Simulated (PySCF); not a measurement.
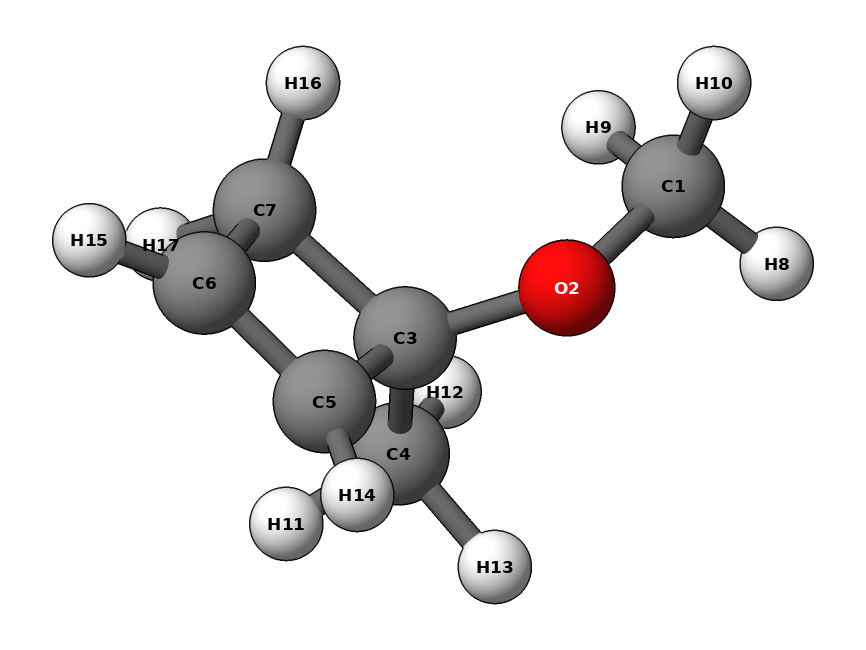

Geometry: a frame of a GFN2-xTB molecular-dynamics simulation, not a minimum. Properties computed with GIAO PBE0/pcSseg-1 NMR shielding, non-relativistic, gas phase (PySCF 2.14.0). Principal shieldings σ11 ≤ σ22 ≤ σ33, span Ω = σ33 − σ11, skew κ = 3(σiso − σ22)/Ω.

**Which C atom has the most anisotropic shielding?**

C6, with a span of 240 ppm.

Give the shielding tensors of the C atoms.

| atom | σ11 | σ22 | σ33 | σiso | Ω | κ |
| --- | --- | --- | --- | --- | --- | --- |
| C1 | 93.2 | 95.8 | 181.5 | 123.5 | 88.3 | 0.94 |
| C3 | 83.0 | 93.2 | 142.5 | 106.2 | 59.5 | 0.66 |
| C4 | 121.3 | 153.2 | 182.3 | 152.3 | 61.0 | −0.05 |
| C5 | −66.3 | 36.8 | 145.4 | 38.6 | 211.8 | 0.03 |
| C6 | −80.7 | 19.8 | 159.0 | 32.7 | 239.6 | 0.16 |
| C7 | 103.7 | 141.9 | 161.8 | 135.8 | 58.1 | −0.31 |

Shieldings and span in ppm.

The PBE0/pcSseg-1 NMR shielding run behind this (17 atoms in its input) took 38 s of wall time on one thread of Arm Neoverse N1, with a peak memory of 0.78 GiB. The host was shared, so the time is rough.
